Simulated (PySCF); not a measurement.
C₂H₅AlBrCl₂ (charge −1): NMR shielding calculation

The run: NMR shielding calculation of C₂H₅AlBrCl₂, charge −1. Method and program: GIAO KT2/pcSseg-1 NMR shielding, non-relativistic, IEF-PCM chloroform (PySCF 2.14.0).

The geometry comes from this level: GFN2-xTB, MD frame at 7600.5 fs, 300 K. Figures and captions count atoms from 1; the log counts them from 0 in places.

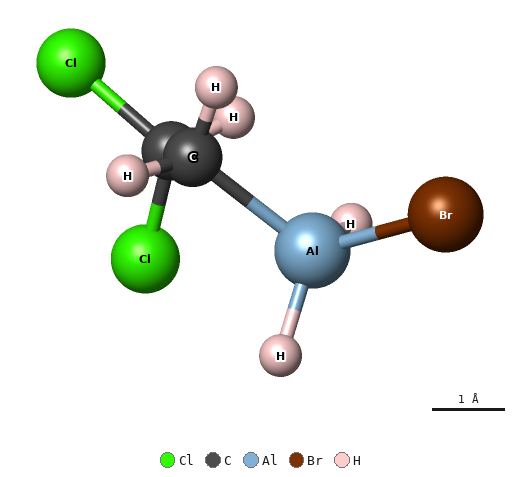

Fig. 1: The input geometry (ball-and-stick view, seen at a tilt). Sticks mark near contacts. Bond lengths as drawn: Al–Br 2.29 Å, Al–C 2.15 Å, Al–H 1.57 to 1.59 Å, C–C 1.46 Å, C–Cl 1.68 to 1.96 Å and C–H 1.12 to 1.13 Å.

Input:
```
{"job": {"kind": "nmr", "xc": "KT2", "basis": "pcSseg-1", "pop": false, "solvent": "chloroform"}, "charge": -1, "multiplicity": 1}
Cl    -1.782998     1.716631     3.844543
C     -2.641911     0.283576     3.645663
Cl    -3.167497    -0.329390     5.434056
C     -3.672508     0.425381     2.620509
Al    -2.238580     0.876510     1.079992
Br    -2.595322    -0.185977    -0.918862
H     -1.944854    -0.569547     3.378321
H     -4.492729     1.109593     2.956623
H     -4.193883    -0.540621     2.407988
H     -2.231386     2.430866     0.845036
H     -0.908614     0.134703     1.523878
```

The first line tells a small driver script what to run in PySCF; the rest is the geometry in Å.

Machine: 1 CPU thread, shared host.

Launch command:
```bash
OMP_NUM_THREADS=1 python <driver script> task.json out
```

What the program printed:
```
coarse grid: 49040 points
cycle   1  E = -3836.1723808848  dE = -9.383e-01  |g| = 6.761e-01  |ddm| = 3.053e+00
cycle   2  E = -3836.1224722899  dE =  4.991e-02  |g| = 6.852e-01  |ddm| = 1.365e+00
cycle   3  E = -3836.2314262767  dE = -1.090e-01  |g| = 2.316e-01  |ddm| = 9.233e-01
cycle   4  E = -3836.2440407464  dE = -1.261e-02  |g| = 6.431e-02  |ddm| = 2.632e-01
cycle   5  E = -3836.2449937886  dE = -9.530e-04  |g| = 1.703e-02  |ddm| = 8.751e-02
cycle   6  E = -3836.2450502309  dE = -5.644e-05  |g| = 7.281e-03  |ddm| = 2.248e-02
cycle   7  E = -3836.2450634851  dE = -1.325e-05  |g| = 1.356e-03  |ddm| = 8.481e-03
cycle   8  E = -3836.2450639221  dE = -4.370e-07  |g| = 5.698e-04  |ddm| = 2.435e-03
final grid: 97736 points
cycle   9  E = -3836.2450190544  dE =  6.339e-08  |g| = 9.653e-04  |ddm| = 3.052e-03
cycle  10  E = -3836.2450184246  dE =  6.298e-07  |g| = 1.765e-03  |ddm| = 3.502e-03
cycle  11  E = -3836.2450193104  dE = -8.858e-07  |g| = 2.016e-04  |ddm| = 2.259e-03
cycle  12  E = -3836.2450193201  dE = -9.703e-09  |g| = 3.043e-05  |ddm| = 2.171e-04
cycle  13  E = -3836.2450193203  dE = -2.101e-10  |g| = 7.249e-06  |ddm| = 3.818e-05
```

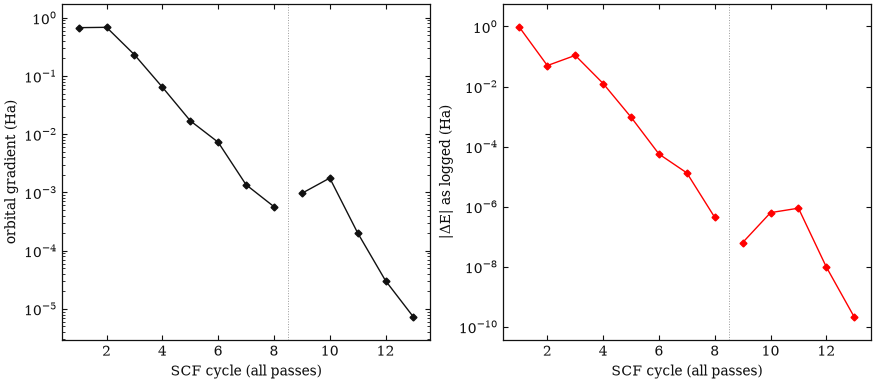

Fig. 2: Convergence of the self-consistent field: orbital gradient and size of the energy change against the SCF cycle. The dotted line marks the change from a coarse to the final integration grid. The first 8 cycles use a coarse grid, the final grid takes over at cycle 9, and the field converges after 13 cycles in all.

```
converged SCF energy = -3836.2450193203

GIAO shielding tensors (ppm)
atom      isotropic    diamagn.    paramagn.     s11        s22        s33       span
  0 Cl     653.968    1149.216    -495.248    385.356    676.154    900.395    515.040
  1 C       84.128     254.971    -170.843     28.991     93.900    129.492    100.501
  2 Cl     530.558    1144.294    -613.737    120.091    398.912   1072.670    952.579
  3 C      133.309     251.447    -118.138     96.735    138.985    164.206     67.471
  4 Al     449.385     797.016    -347.631    428.823    452.534    466.799     37.976
  5 Br    2750.636    3130.796    -380.160   2570.771   2808.113   2873.024    302.252
  6 H       23.628      27.084      -3.456     19.094     24.342     27.448      8.354
  7 H       28.811      30.311      -1.500     26.086     28.716     31.631      5.546
  8 H       29.239      29.979      -0.741     25.053     28.666     33.997      8.945
  9 H       27.444      29.411      -1.967     22.494     28.162     31.675      9.181
 10 H       27.474      30.444      -2.970     21.861     28.537     32.024     10.163
```

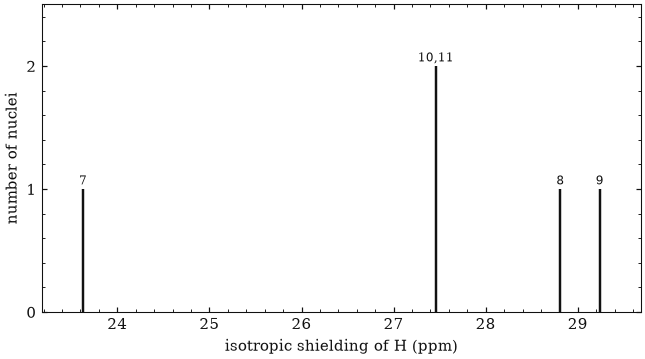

Fig. 3: Isotropic shieldings of the hydrogen nuclei in this fixed geometry, labelled by atom number; shielding grows to the right, so chemical shift grows to the left. The least shielded is H7 (23.6 ppm), the most shielded H9 (29.2 ppm).

Results in brief:

```tsv
quantity	value
outcome	converged
total energy	−3836.245019 hartree
HOMO	−5.11 eV
LUMO	−0.69 eV
isotropic shielding, Cl	530.6 to 654.0 ppm
isotropic shielding, C	84.1 to 133.3 ppm
isotropic shielding, Al	449.4 ppm
isotropic shielding, Br	2750.6 ppm
isotropic shielding, H	23.6 to 29.2 ppm
wall time	25 s
peak memory	0.83 GiB
```

Remarks:

Spin–orbit coupling is left out, which matters for the heavy atoms.

Hardware: one thread of Arm Neoverse N1. The machine was shared with other jobs.
